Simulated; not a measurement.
# WH5F: molecular dynamics (part 1 of 3)

The run: molecular dynamics of WH5F. Method and program: RKS B3LYP-D4/def2-TZVP.

It belongs to a series of runs on one base structure; here: dynamics from the highest image of the converged band. Figures and captions count atoms from 1; the log counts them from 0 in places.

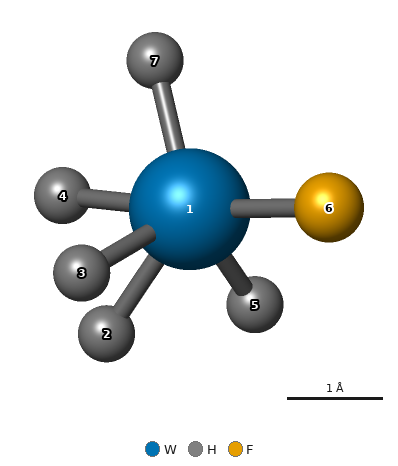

*The structure as given in the input (ball-and-stick view, seen at a tilt; atoms are numbered from 1 in the order of the input). Sticks mark near contacts.*

**The input**
```yaml
crystal:
  periodic: [false, false, false]
  atoms:
    - { symbol: W, position_ang: [0.116082, -0.285717, -0.062844] }
    - { symbol: H, position_ang: [0.157083, 0.67936, 1.292828] }
    - { symbol: H, position_ang: [1.560627, -0.176069, 0.794452] }
    - { symbol: H, position_ang: [0.205068, 1.468988, -0.144337] }
    - { symbol: H, position_ang: [-1.316985, -0.030377, 0.782733] }
    - { symbol: F, position_ang: [0.020571, -2.181015, -0.148854] }
    - { symbol: H, position_ang: [0.157255, 0.394827, -1.614278] }
basis:
  gaussian: { orbitals: def2-TZVP }
hamiltonian:
  xc: b3lyp
  dispersion: d4
md:
  timestep: 0.5
  n_steps: 200
  ensemble: nve
  temperature: 100.0
  initial_velocities: maxwell_boltzmann
  seed: 7188
```

Run on 4 threads of Arm Neoverse V1, 24 GiB of memory available, shared host.

Launch command:
```bash
dft run input.yaml --threads 4 --pin off --max-ram 5120MiB --backend cpu --events-out ev --progress --plain --runs-dir out
```

**What the program printed**
```
Engine: dft, aarch64-unknown-linux-gnu
Functional definition: B3LYP
  parameter a0 = 0.2
  parameter ax = 0.72
  parameter ac = 0.81
  exchange = (1 - a0 - ax)*slater_x + ax*b88_x + a0*exact_x
  correlation = (1 - ac)*vwn_rpa_c + ac*lyp_c
769 factors; their error is unknown
mean field evaluation 1: about -4622.2216 eV, gradient 3.9e1 eV
mean field evaluation 2: about -4612.4681 eV, gradient 8.9e1 eV
mean field evaluation 4: about -4624.7663 eV, gradient 2.7e0 eV
mean field evaluation 8: about -4624.7893 eV, gradient 1.5e-1 eV
mean field -4624.78936988 eV, -169.9578745483 hartree, gradient 5.5e-5 eV, S^2 0.000000; 0 other end points of the search recorded, 0 dependent functions left out
the calculation of the forces begins
reference -4624.78960657 eV, -169.9578832465 hartree; 14, 14 occupied and 87, 87 virtual orbitals, 769 factors
md step     0: t =     0.00 fs  T =   100.0 K  F+E_penalty+E_count = -4624.96741721 eV  E_kin = 0.064630 eV  conserved = -4624.90278721 eV  (27 SCF iters)
these checks for a lower state are left out or cut short: starts, cluster_reference, orbital_swaps, neighbouring_geometries, increment
769 factors; their error is unknown
mean field evaluation 16: about -4624.7774 eV, gradient 5.0e0 eV
mean field -4624.78838705 eV, -169.9578384299 hartree, gradient 1.5e-5 eV, S^2 0.000000; 0 other end points of the search recorded, 0 dependent functions left out
the calculation of the forces begins
reference -4624.78862351 eV, -169.9578471196 hartree; 14, 14 occupied and 87, 87 virtual orbitals, 769 factors
md step     1: t =     0.50 fs  T =    98.7 K  F+E_penalty+E_count = -4624.96654034 eV  E_kin = 0.063758 eV  conserved = -4624.90278215 eV  (33 SCF iters, 7 dispersion substeps)
[... from here on the SCF iterations and repeated set-up lines of each step are left out, up to the last step ...]
md step     2: t =     1.00 fs  T =    94.6 K  F+E_penalty+E_count = -4624.96389918 eV  E_kin = 0.061135 eV  conserved = -4624.90276435 eV  (33 SCF iters, 7 dispersion substeps)
md step     3: t =     1.50 fs  T =    88.3 K  F+E_penalty+E_count = -4624.95978053 eV  E_kin = 0.057045 eV  conserved = -4624.90273583 eV  (35 SCF iters, 7 dispersion substeps)
md step     4: t =     2.00 fs  T =    80.4 K  F+E_penalty+E_count = -4624.95463952 eV  E_kin = 0.051939 eV  conserved = -4624.90270042 eV  (35 SCF iters, 7 dispersion substeps)
md step     5: t =     2.50 fs  T =    71.8 K  F+E_penalty+E_count = -4624.94903841 eV  E_kin = 0.046375 eV  conserved = -4624.90266332 eV  (35 SCF iters, 7 dispersion substeps)
md step     6: t =     3.00 fs  T =    63.3 K  F+E_penalty+E_count = -4624.94356441 eV  E_kin = 0.040934 eV  conserved = -4624.90263023 eV  (35 SCF iters, 7 dispersion substeps)
md step     7: t =     3.50 fs  T =    55.9 K  F+E_penalty+E_count = -4624.93874028 eV  E_kin = 0.036134 eV  conserved = -4624.90260626 eV  (34 SCF iters, 7 dispersion substeps)
md step     8: t =     4.00 fs  T =    50.1 K  F+E_penalty+E_count = -4624.93494453 eV  E_kin = 0.032350 eV  conserved = -4624.90259483 eV  (34 SCF iters, 7 dispersion substeps)
md step     9: t =     4.50 fs  T =    46.0 K  F+E_penalty+E_count = -4624.93235776 eV  E_kin = 0.029761 eV  conserved = -4624.90259700 eV  (34 SCF iters, 7 dispersion substeps)
md step    10: t =     5.00 fs  T =    43.8 K  F+E_penalty+E_count = -4624.93094621 eV  E_kin = 0.028335 eV  conserved = -4624.90261123 eV  (33 SCF iters, 7 dispersion substeps)
md step    11: t =     5.50 fs  T =    43.1 K  F+E_penalty+E_count = -4624.93048527 eV  E_kin = 0.027851 eV  conserved = -4624.90263387 eV  (35 SCF iters, 7 dispersion substeps)
md step    12: t =     6.00 fs  T =    43.3 K  F+E_penalty+E_count = -4624.93061630 eV  E_kin = 0.027956 eV  conserved = -4624.90266001 eV  (35 SCF iters, 7 dispersion substeps)
md step    13: t =     6.50 fs  T =    43.7 K  F+E_penalty+E_count = -4624.93092320 eV  E_kin = 0.028239 eV  conserved = -4624.90268458 eV  (36 SCF iters, 7 dispersion substeps)
md step    14: t =     7.00 fs  T =    43.8 K  F+E_penalty+E_count = -4624.93101201 eV  E_kin = 0.028309 eV  conserved = -4624.90270333 eV  (34 SCF iters, 7 dispersion substeps)
md step    15: t =     7.50 fs  T =    43.1 K  F+E_penalty+E_count = -4624.93057860 eV  E_kin = 0.027865 eV  conserved = -4624.90271344 eV  (29 SCF iters, 7 dispersion substeps)
md step    16: t =     8.00 fs  T =    41.4 K  F+E_penalty+E_count = -4624.92945413 eV  E_kin = 0.026740 eV  conserved = -4624.90271379 eV  (35 SCF iters, 7 dispersion substeps)
md step    17: t =     8.50 fs  T =    38.6 K  F+E_penalty+E_count = -4624.92762419 eV  E_kin = 0.024919 eV  conserved = -4624.90270484 eV  (34 SCF iters, 7 dispersion substeps)
md step    18: t =     9.00 fs  T =    34.9 K  F+E_penalty+E_count = -4624.92522263 eV  E_kin = 0.022534 eV  conserved = -4624.90268832 eV  (34 SCF iters, 7 dispersion substeps)
md step    19: t =     9.50 fs  T =    30.7 K  F+E_penalty+E_count = -4624.92250528 eV  E_kin = 0.019839 eV  conserved = -4624.90266678 eV  (34 SCF iters, 7 dispersion substeps)
md step    20: t =    10.00 fs  T =    26.6 K  F+E_penalty+E_count = -4624.91980980 eV  E_kin = 0.017167 eV  conserved = -4624.90264318 eV  (35 SCF iters, 7 dispersion substeps)
md step    21: t =    10.50 fs  T =    23.0 K  F+E_penalty+E_count = -4624.91750858 eV  E_kin = 0.014888 eV  conserved = -4624.90262054 eV  (34 SCF iters, 7 dispersion substeps)
md step    22: t =    11.00 fs  T =    20.7 K  F+E_penalty+E_count = -4624.91596030 eV  E_kin = 0.013359 eV  conserved = -4624.90260165 eV  (34 SCF iters, 7 dispersion substeps)
md step    23: t =    11.50 fs  T =    19.9 K  F+E_penalty+E_count = -4624.91546493 eV  E_kin = 0.012876 eV  conserved = -4624.90258886 eV  (34 SCF iters, 7 dispersion substeps)
md step    24: t =    12.00 fs  T =    21.1 K  F+E_penalty+E_count = -4624.91622575 eV  E_kin = 0.013642 eV  conserved = -4624.90258389 eV  (34 SCF iters, 7 dispersion substeps)
md step    25: t =    12.50 fs  T =    24.3 K  F+E_penalty+E_count = -4624.91832147 eV  E_kin = 0.015734 eV  conserved = -4624.90258772 eV  (35 SCF iters, 7 dispersion substeps)
md step    26: t =    13.00 fs  T =    29.5 K  F+E_penalty+E_count = -4624.92169083 eV  E_kin = 0.019090 eV  conserved = -4624.90260042 eV  (35 SCF iters, 7 dispersion substeps)
md step    27: t =    13.50 fs  T =    36.4 K  F+E_penalty+E_count = -4624.92613173 eV  E_kin = 0.023511 eV  conserved = -4624.90262109 eV  (34 SCF iters, 7 dispersion substeps)
md step    28: t =    14.00 fs  T =    44.4 K  F+E_penalty+E_count = -4624.93131625 eV  E_kin = 0.028668 eV  conserved = -4624.90264784 eV  (35 SCF iters, 7 dispersion substeps)
md step    29: t =    14.50 fs  T =    52.8 K  F+E_penalty+E_count = -4624.93682165 eV  E_kin = 0.034144 eV  conserved = -4624.90267784 eV  (34 SCF iters, 7 dispersion substeps)
md step    30: t =    15.00 fs  T =    61.1 K  F+E_penalty+E_count = -4624.94217558 eV  E_kin = 0.039468 eV  conserved = -4624.90270761 eV  (36 SCF iters, 7 dispersion substeps)
md step    31: t =    15.50 fs  T =    68.4 K  F+E_penalty+E_count = -4624.94691179 eV  E_kin = 0.044178 eV  conserved = -4624.90273336 eV  (35 SCF iters, 7 dispersion substeps)
md step    32: t =    16.00 fs  T =    74.1 K  F+E_penalty+E_count = -4624.95063000 eV  E_kin = 0.047878 eV  conserved = -4624.90275153 eV  (30 SCF iters, 7 dispersion substeps)
md step    33: t =    16.50 fs  T =    77.8 K  F+E_penalty+E_count = -4624.95305150 eV  E_kin = 0.050292 eV  conserved = -4624.90275938 eV  (36 SCF iters, 7 dispersion substeps)
md step    34: t =    17.00 fs  T =    79.4 K  F+E_penalty+E_count = -4624.95406116 eV  E_kin = 0.051306 eV  conserved = -4624.90275564 eV  (35 SCF iters, 7 dispersion substeps)
md step    35: t =    17.50 fs  T =    78.9 K  F+E_penalty+E_count = -4624.95372666 eV  E_kin = 0.050986 eV  conserved = -4624.90274084 eV  (36 SCF iters, 7 dispersion substeps)
md step    36: t =    18.00 fs  T =    76.7 K  F+E_penalty+E_count = -4624.95228886 eV  E_kin = 0.049571 eV  conserved = -4624.90271747 eV  (35 SCF iters, 7 dispersion substeps)
md step    37: t =    18.50 fs  T =    73.4 K  F+E_penalty+E_count = -4624.95012177 eV  E_kin = 0.047432 eV  conserved = -4624.90268968 eV  (35 SCF iters, 7 dispersion substeps)
md step    38: t =    19.00 fs  T =    69.6 K  F+E_penalty+E_count = -4624.94766723 eV  E_kin = 0.045005 eV  conserved = -4624.90266250 eV  (35 SCF iters, 7 dispersion substeps)
md step    39: t =    19.50 fs  T =    66.1 K  F+E_penalty+E_count = -4624.94535587 eV  E_kin = 0.042715 eV  conserved = -4624.90264088 eV  (35 SCF iters, 7 dispersion substeps)
md step    40: t =    20.00 fs  T =    63.3 K  F+E_penalty+E_count = -4624.94353021 eV  E_kin = 0.040902 eV  conserved = -4624.90262852 eV  (35 SCF iters, 7 dispersion substeps)
md step    41: t =    20.50 fs  T =    61.5 K  F+E_penalty+E_count = -4624.94238665 eV  E_kin = 0.039760 eV  conserved = -4624.90262714 eV  (35 SCF iters, 7 dispersion substeps)
md step    42: t =    21.00 fs  T =    60.8 K  F+E_penalty+E_count = -4624.94194870 eV  E_kin = 0.039313 eV  conserved = -4624.90263610 eV  (35 SCF iters, 7 dispersion substeps)
md step    43: t =    21.50 fs  T =    61.0 K  F+E_penalty+E_count = -4624.94207654 eV  E_kin = 0.039424 eV  conserved = -4624.90265270 eV  (36 SCF iters, 7 dispersion substeps)
md step    44: t =    22.00 fs  T =    61.6 K  F+E_penalty+E_count = -4624.94250868 eV  E_kin = 0.039836 eV  conserved = -4624.90267292 eV  (35 SCF iters, 7 dispersion substeps)
md step    45: t =    22.50 fs  T =    62.2 K  F+E_penalty+E_count = -4624.94292435 eV  E_kin = 0.040232 eV  conserved = -4624.90269243 eV  (36 SCF iters, 7 dispersion substeps)
md step    46: t =    23.00 fs  T =    62.4 K  F+E_penalty+E_count = -4624.94301146 eV  E_kin = 0.040304 eV  conserved = -4624.90270748 eV  (35 SCF iters, 7 dispersion substeps)
md step    47: t =    23.50 fs  T =    61.6 K  F+E_penalty+E_count = -4624.94252587 eV  E_kin = 0.039810 eV  conserved = -4624.90271557 eV  (36 SCF iters, 7 dispersion substeps)
md step    48: t =    24.00 fs  T =    59.7 K  F+E_penalty+E_count = -4624.94133183 eV  E_kin = 0.038616 eV  conserved = -4624.90271567 eV  (36 SCF iters, 7 dispersion substeps)
md step    49: t =    24.50 fs  T =    56.8 K  F+E_penalty+E_count = -4624.93941931 eV  E_kin = 0.036711 eV  conserved = -4624.90270818 eV  (30 SCF iters, 7 dispersion substeps)
md step    50: t =    25.00 fs  T =    52.9 K  F+E_penalty+E_count = -4624.93689924 eV  E_kin = 0.034205 eV  conserved = -4624.90269457 eV  (35 SCF iters, 7 dispersion substeps)
md step    51: t =    25.50 fs  T =    48.4 K  F+E_penalty+E_count = -4624.93398147 eV  E_kin = 0.031305 eV  conserved = -4624.90267692 eV  (35 SCF iters, 7 dispersion substeps)
md step    52: t =    26.00 fs  T =    43.8 K  F+E_penalty+E_count = -4624.93094211 eV  E_kin = 0.028285 eV  conserved = -4624.90265758 eV  (35 SCF iters, 7 dispersion substeps)
md step    53: t =    26.50 fs  T =    39.4 K  F+E_penalty+E_count = -4624.92808656 eV  E_kin = 0.025448 eV  conserved = -4624.90263879 eV  (36 SCF iters, 7 dispersion substeps)
md step    54: t =    27.00 fs  T =    35.7 K  F+E_penalty+E_count = -4624.92571353 eV  E_kin = 0.023091 eV  conserved = -4624.90262248 eV  (35 SCF iters, 7 dispersion substeps)
md step    55: t =    27.50 fs  T =    33.2 K  F+E_penalty+E_count = -4624.92408362 eV  E_kin = 0.021473 eV  conserved = -4624.90261015 eV  (36 SCF iters, 7 dispersion substeps)
md step    56: t =    28.00 fs  T =    32.2 K  F+E_penalty+E_count = -4624.92339430 eV  E_kin = 0.020791 eV  conserved = -4624.90260289 eV  (36 SCF iters, 7 dispersion substeps)
md step    57: t =    28.50 fs  T =    32.7 K  F+E_penalty+E_count = -4624.92376212 eV  E_kin = 0.021161 eV  conserved = -4624.90260133 eV  (36 SCF iters, 7 dispersion substeps)
md step    58: t =    29.00 fs  T =    35.0 K  F+E_penalty+E_count = -4624.92521237 eV  E_kin = 0.022607 eV  conserved = -4624.90260564 eV  (37 SCF iters, 7 dispersion substeps)
md step    59: t =    29.50 fs  T =    38.8 K  F+E_penalty+E_count = -4624.92767653 eV  E_kin = 0.025061 eV  conserved = -4624.90261548 eV  (36 SCF iters, 7 dispersion substeps)
md step    60: t =    30.00 fs  T =    43.9 K  F+E_penalty+E_count = -4624.93099790 eV  E_kin = 0.028368 eV  conserved = -4624.90263001 eV  (36 SCF iters, 7 dispersion substeps)
md step    61: t =    30.50 fs  T =    50.0 K  F+E_penalty+E_count = -4624.93494620 eV  E_kin = 0.032298 eV  conserved = -4624.90264776 eV  (35 SCF iters, 7 dispersion substeps)
md step    62: t =    31.00 fs  T =    56.6 K  F+E_penalty+E_count = -4624.93924163 eV  E_kin = 0.036575 eV  conserved = -4624.90266680 eV  (35 SCF iters, 7 dispersion substeps)
md step    63: t =    31.50 fs  T =    63.3 K  F+E_penalty+E_count = -4624.94358728 eV  E_kin = 0.040903 eV  conserved = -4624.90268450 eV  (35 SCF iters, 7 dispersion substeps)
md step    64: t =    32.00 fs  T =    69.6 K  F+E_penalty+E_count = -4624.94770894 eV  E_kin = 0.045011 eV  conserved = -4624.90269833 eV  (36 SCF iters, 7 dispersion substeps)
md step    65: t =    32.50 fs  T =    75.3 K  F+E_penalty+E_count = -4624.95139564 eV  E_kin = 0.048690 eV  conserved = -4624.90270598 eV  (36 SCF iters, 7 dispersion substeps)
md step    66: t =    33.00 fs  T =    80.2 K  F+E_penalty+E_count = -4624.95453563 eV  E_kin = 0.051830 eV  conserved = -4624.90270593 eV  (30 SCF iters, 7 dispersion substeps)
md step    67: t =    33.50 fs  T =    84.2 K  F+E_penalty+E_count = -4624.95713906 eV  E_kin = 0.054441 eV  conserved = -4624.90269796 eV  (36 SCF iters, 7 dispersion substeps)
md step    68: t =    34.00 fs  T =    87.7 K  F+E_penalty+E_count = -4624.95934050 eV  E_kin = 0.056657 eV  conserved = -4624.90268337 eV  (35 SCF iters, 7 dispersion substeps)
md step    69: t =    34.50 fs  T =    90.8 K  F+E_penalty+E_count = -4624.96137746 eV  E_kin = 0.058713 eV  conserved = -4624.90266494 eV  (35 SCF iters, 7 dispersion substeps)
md step    70: t =    35.00 fs  T =    94.2 K  F+E_penalty+E_count = -4624.96354657 eV  E_kin = 0.060900 eV  conserved = -4624.90264642 eV  (36 SCF iters, 7 dispersion substeps)
md step    71: t =    35.50 fs  T =    98.3 K  F+E_penalty+E_count = -4624.96614499 eV  E_kin = 0.063513 eV  conserved = -4624.90263170 eV  (35 SCF iters, 7 dispersion substeps)
md step    72: t =    36.00 fs  T =   103.3 K  F+E_penalty+E_count = -4624.96941017 eV  E_kin = 0.066786 eV  conserved = -4624.90262387 eV  (34 SCF iters, 7 dispersion substeps)
md step    73: t =    36.50 fs  T =   109.6 K  F+E_penalty+E_count = -4624.97347202 eV  E_kin = 0.070848 eV  conserved = -4624.90262441 eV  (35 SCF iters, 7 dispersion substeps)
md step    74: t =    37.00 fs  T =   117.1 K  F+E_penalty+E_count = -4624.97833001 eV  E_kin = 0.075697 eV  conserved = -4624.90263286 eV  (35 SCF iters, 7 dispersion substeps)
md step    75: t =    37.50 fs  T =   125.7 K  F+E_penalty+E_count = -4624.98386048 eV  E_kin = 0.081214 eV  conserved = -4624.90264691 eV  (36 SCF iters, 7 dispersion substeps)
md step    76: t =    38.00 fs  T =   134.9 K  F+E_penalty+E_count = -4624.98985231 eV  E_kin = 0.087189 eV  conserved = -4624.90266304 eV  (35 SCF iters, 7 dispersion substeps)
md step    77: t =    38.50 fs  T =   144.5 K  F+E_penalty+E_count = -4624.99606120 eV  E_kin = 0.093384 eV  conserved = -4624.90267742 eV  (35 SCF iters, 7 dispersion substeps)
md step    78: t =    39.00 fs  T =   154.1 K  F+E_penalty+E_count = -4625.00226951 eV  E_kin = 0.099583 eV  conserved = -4624.90268673 eV  (35 SCF iters, 7 dispersion substeps)
md step    79: t =    39.50 fs  T =   163.5 K  F+E_penalty+E_count = -4625.00833806 eV  E_kin = 0.105649 eV  conserved = -4624.90268883 eV  (36 SCF iters, 7 dispersion substeps)
md step    80: t =    40.00 fs  T =   172.6 K  F+E_penalty+E_count = -4625.01424033 eV  E_kin = 0.111557 eV  conserved = -4624.90268298 eV  (34 SCF iters, 7 dispersion substeps)
md step    81: t =    40.50 fs  T =   181.7 K  F+E_penalty+E_count = -4625.02007441 eV  E_kin = 0.117405 eV  conserved = -4624.90266986 eV  (34 SCF iters, 7 dispersion substeps)
md step    82: t =    41.00 fs  T =   190.9 K  F+E_penalty+E_count = -4625.02605338 eV  E_kin = 0.123402 eV  conserved = -4624.90265117 eV  (35 SCF iters, 7 dispersion substeps)
md step    83: t =    41.50 fs  T =   200.9 K  F+E_penalty+E_count = -4625.03247859 eV  E_kin = 0.129849 eV  conserved = -4624.90262929 eV  (35 SCF iters, 7 dispersion substeps)
md step    84: t =    42.00 fs  T =   212.1 K  F+E_penalty+E_count = -4625.03970252 eV  E_kin = 0.137096 eV  conserved = -4624.90260680 eV  (31 SCF iters, 7 dispersion substeps)
md step    85: t =    42.50 fs  T =   225.1 K  F+E_penalty+E_count = -4625.04808782 eV  E_kin = 0.145502 eV  conserved = -4624.90258610 eV  (35 SCF iters, 7 dispersion substeps)
md step    86: t =    43.00 fs  T =   240.4 K  F+E_penalty+E_count = -4625.05796850 eV  E_kin = 0.155399 eV  conserved = -4624.90256923 eV  (34 SCF iters, 9 dispersion substeps)
md step    87: t =    43.50 fs  T =   258.5 K  F+E_penalty+E_count = -4625.06961735 eV  E_kin = 0.167060 eV  conserved = -4624.90255766 eV  (35 SCF iters, 9 dispersion substeps)
```

The B3LYP-D4/def2-TZVP dynamics run behind this (7 atoms in its input) took 3 min (wall time) on 4 threads of Arm Neoverse V1. The machine was shared with other jobs. The program was a development build.
